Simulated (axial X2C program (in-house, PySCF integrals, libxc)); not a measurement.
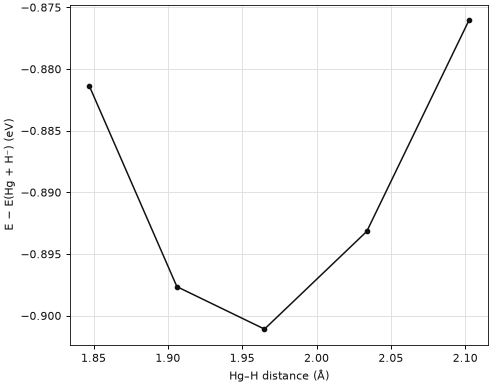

**Figure 1.** Energy at 5 bond lengths, for one set of occupations held fixed; the line joins the points. A polynomial of degree 3 through 5 points gives rₑ = 1.954 Å, ωₑ = 887.0 cm⁻¹ and Bₑ = 4.402 cm⁻¹. The minimum lies 0.90 eV below Hg + H⁻, each computed as one determinant at the same level.

## Relativistic diatomic calculation for HgH⁻

HgH⁻, single determinant with Ω = 0. Computed at this level: PBE0, two-component X2C with atomic mean-field Coulomb and Gaunt terms, Hg dyall-acv3z, H dyall-av3z (cores contracted) (axial X2C program (in-house, PySCF integrals, libxc)).

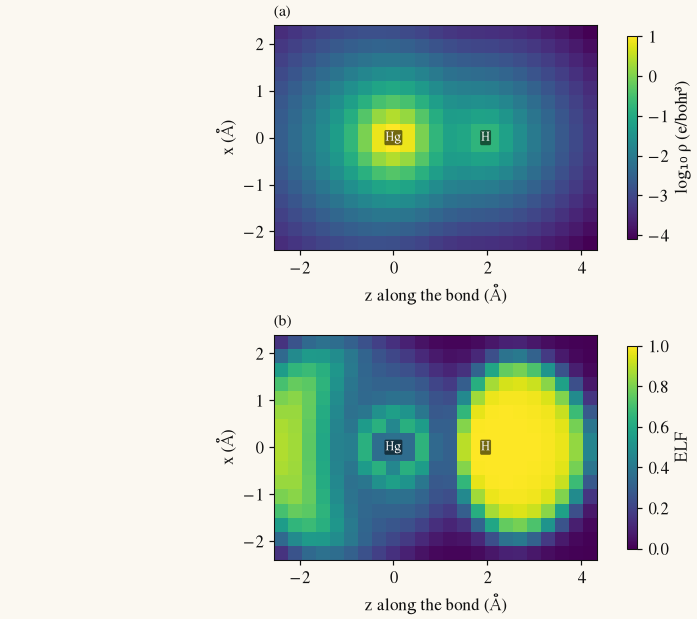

**Figure 2.** (a) electron density on a logarithmic scale; (b) electron localisation function, in a plane that holds the axis, at 1.97 Å, on points 0.3 Å apart (one half computed, the other mirrored); the structure near the nuclei is finer than these points.

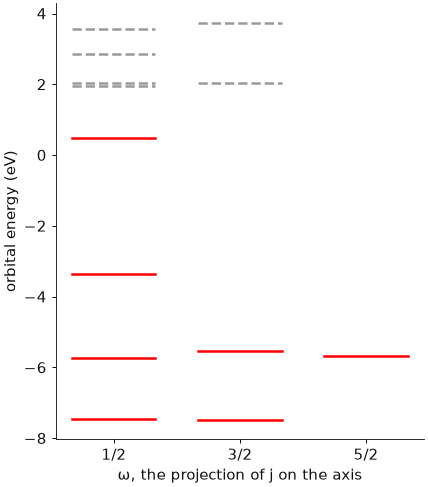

**Figure 3.** Orbital energies near the frontier at 1.97 Å, filled (solid) and empty (dashed); the Kramers partners at −ω are degenerate and not drawn. The highest filled spinor (1/2; 46 % Hg p, 24 % H s) lies at 0.49 eV, the lowest empty one (1/2; 97 % Hg p) at 1.94 eV. A filled level above zero is held only by the finite basis .

These pictures come from the run below.

## Input
```
{"zs": [80, 1], "q": -1, "bas": ["dyall-acv3z", "dyall-av3z"], "levels": ["PBE0", "HF", "BP86"], "cc": true, "r0": 1.65, "thr": -2.0, "nmax": 90, "npts": 10, "nst": 2, "ntry": 6}
```

The line is the task of a batch: nuclear charges, charge, bases, the levels to run, a first guess of the distance and further settings. This report covers PBE0 with spin-orbit coupling. The log is that of the reference distance 1.965 Å, started from orbitals converged before.

The run was one of a batch that the task file lists, launched with:
```bash
python <driver script> task.json out
```

## Log
```
two-component X2C + atomic mean field  PBE0
basis functions 213  fitting functions 1020  grid points 5074
iter        total energy     max residual
   1     -19629.889204827     5.57e-05
   2     -19629.889204827     5.60e-06
converged
one-electron -26932.53803298  Coulomb 7678.08981186  exact exchange -93.17327788  xc functional -285.32444672  nuclear repulsion 21.54411037  atomic mean-field constant -18.48736948
```

## The points of the curve

```tsv
R (Å)	E (hartree)	dipole (D; origin at the first atom, positive when the second is positive)	highest filled (eV)	lowest empty (eV)
1.847	−19629.888480	−0.48	0.58	1.93
1.906	−19629.889078	−1.02	0.53	1.94
1.965	−19629.889205	−1.54	0.49	1.94
2.034	−19629.888914	−2.16	0.44	1.95
2.103	−19629.888284	−2.76	0.40	1.96
```

## Summary

- outcome: converged; a filled level lies above zero
- bond length rₑ: 1.954 Å
- ωₑ: 887.0 cm⁻¹
- energy at the minimum: −19629.88921 hartree
- depth below the fragments: 0.90 eV
- hardware: 1 thread of Intel Xeon @ 2.50GHz (Skylake/Cascade Lake), 16 GiB of memory available, shared host
- wall time: 11 s
- peak memory: 0.89 GiB

## Remarks

The highest filled level (PBE0, up to 0.58 eV) lies above zero. That is common for anions, where the functional's self-interaction leaves the outer electrons unbound; only the finite basis holds them, so such levels depend on it. Caveats: 5 of the 10 points asked for were kept.
